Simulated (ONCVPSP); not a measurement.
**Mn: pseudopotential generation**

System: manganese (Mn, Z = 25), core [Ne], reference valence 3s2 3p6 3d5 4s2, valence charge 15.
Method: ONCV potential, PW91, scalar-relativistic, made with ONCVPSP 4.0.1.

## Input
```
# ATOM AND REFERENCE CONFIGURATION
# atsym  z   nc   nv     iexc    psfile
  Mn 25.00    3    4  -109134      upf
#
#   n    l    f
    1    0    2.00
    2    0    2.00
    2    1    6.00
    3    0    2.00
    3    1    6.00
    3    2    5.00
    4    0    2.00
#
# PSEUDOPOTENTIAL AND OPTIMIZATION
# lmax
    2
#
#   l,   rc,      ep,       ncon, nbas, qcut
    0    1.45    0.00    4    8    8.30
    1    1.10    0.00    3    5   13.70
    2    1.95    0.00    5   10    6.50
#
# LOCAL POTENTIAL
# lloc, lpopt,  rc(5),   dvloc0
    4    5    0.85    0.00
#
# VANDERBILT-KLEINMAN-BYLANDER PROJECTORs
# l, nproj, debl
    0    2    3.60
    1    2    2.30
    2    2    1.20
#
# MODEL CORE CHARGE
# icmod, fcfact, rcfact
    0    0.00    0.00
#
# LOG DERIVATIVE ANALYSIS
# epsh1, epsh2, depsh
   -5.00    5.00    0.04
#
# OUTPUT GRID
# rlmax, drl
    6.00    0.01
#
# TEST CONFIGURATIONS
# ncnf
    4
# nvcnf
#   n    l    f
    4
    3    0    2.00
    3    1    6.00
    3    2    5.00
    4    0    1.00
#
    4
    3    0    2.00
    3    1    6.00
    3    2    5.00
    4    0    0.00
#
    4
    3    0    2.00
    3    1    6.00
    3    2    4.00
    4    0    0.00
#
    4
    3    0    2.00
    3    1    6.00
    3    2    6.00
    4    0    1.00
#
```

Hardware: 1 CPU thread, shared host.

Launched with:
```bash
oncvpsp.x < Mn.dat > Mn.out
```

## Log (extracts)
```
ONCVPSP  (Optimized Norm-Conservinng Vanderbilt PSeudopotential)
scalar-relativistic version 4.0.1

ONCVPSP  (Optimized Norm-Conservinng Vanderbilt PSeudopotential)
scalar-relativistic version 4.0.1 03/01/2019

While it is not required under the terms of the GNU GPL, it is
suggested that you cite D. R. Hamann, Phys. Rev. B 88, 085117 (2013)
in any publication utilizing these pseudopotentials.

test_data: must have ncon+3 <= nbas <= ncon+5, l=   1
 for nproj=2
ERROR: test_data found   1 ERROR; stopping
```

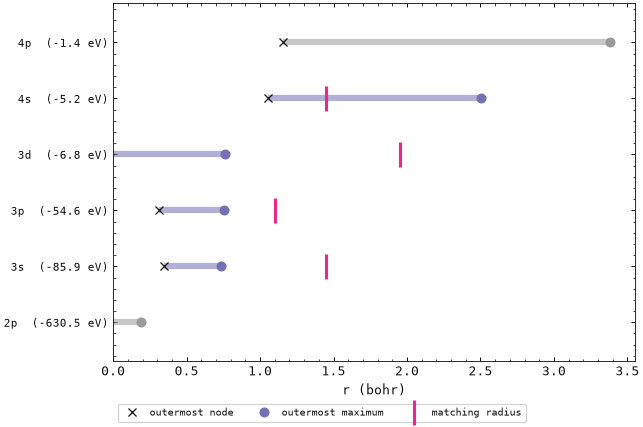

*Outer shells of the all-electron reference atom: each bar runs from the outermost node (or the nucleus) to the outermost maximum of u(r); the tick is the radius chosen for the pseudo-wave. Shells without a tick have no pseudo-wave of their own. Levels, nodes and maxima are from ld1.x, scalar-relativistic.*

- Radii against the shells: 3s: 1.45 bohr, outside the maximum; 3p: 1.10 bohr, outside the maximum; 3d: 1.95 bohr, outside the maximum; 4s: 1.45 bohr, between node and maximum.

## Outcome

| quantity | value |
| --- | --- |
| outcome | refused by the program |

## What went wrong

The generator stopped with the message “test_data: must have ncon+3 <= nbas <= ncon+5, l= 1”. In words: the input breaks a rule of the program on the basis size: nbas must lie between ncon + 3 and ncon + 5.

Time and hardware: the ONCVPSP run behind this lasted 0.01 s of wall time on one thread (processor not recorded).
